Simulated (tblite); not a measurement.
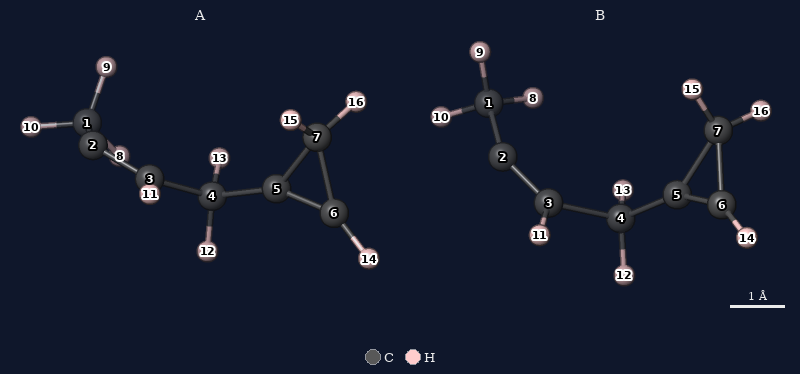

Two geometries of C7H9 (multiplicity 2), drawn at one scale. One is the start of a relaxation, the other its converged end. Style: ball-and-stick. Shown at a tilt.

Level of theory: tblite 0.8.0, GFN2-xTB geometry optimisation, gas phase. 

Which geometry has the lower energy?

Answer. Structure B is the relaxed one. Over 138 geometry steps the energy falls by 61.5 kJ/mol. The largest move after the best rigid fit is that of H8, 1.14 Å. By element the largest moves are H 1.14 Å, C 0.49 Å. Near-neighbour distances that change, for instance: C3–C4 1.483 → 1.548 Å, C1–C2 1.497 → 1.454 Å, C4–C5 1.497 → 1.459 Å, C5–C6 1.334 → 1.303 Å. Among the angles between lasting bonds that change: C1–C2–C3 120.3° → 143.8°, C6–C7–H16 111.1° → 119.9°, H15–C7–H16 120.1° → 113.3°. Groups turn about C3–C4 by about 35°, C4–C5 by about 25°, C1–C2 by about 25°.

Time and hardware: the GFN2-xTB geometry optimisation behind this (16 atoms in its input) took 0.57 s of wall time on one thread of Arm Neoverse V2, with a peak memory of 0.18 GiB. The host was shared, so the time is rough.
